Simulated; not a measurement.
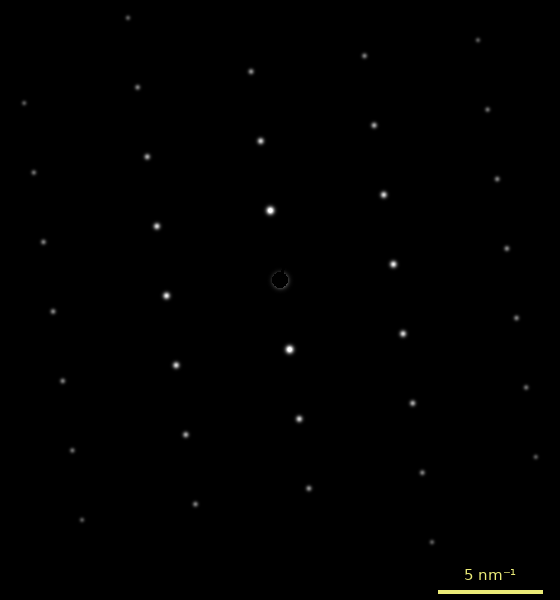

Computed electron diffraction pattern, 200 kV, single scattering only, B = 1 Å².

Read the repeat vectors of the pattern off the scale bar.

The spots form a rectangular net whose two shortest vectors correspond to d = 2.96 Å and 1.81 Å, 90.0° apart.

What is the point symmetry of the pattern, intensities included?

2mm. A zero-layer kinematic pattern is always centrosymmetric (Friedel's law).

Which crystal and zone produced it?

This cannot be fixed from one zone alone; the pattern is [211] of Pm, space group Fm-3m (No. 225), a = 5.12 Å. The net vectors are -1 1 1 and 0 -2 2. Structure: the input geometry of an electronic-structure calculation (not necessarily at equilibrium); the starting structure was generated, so it need not be a known form of this composition.

Cost: the PBE single point behind this needed 12 s on 2 threads (processor not recorded). The program was a development build.
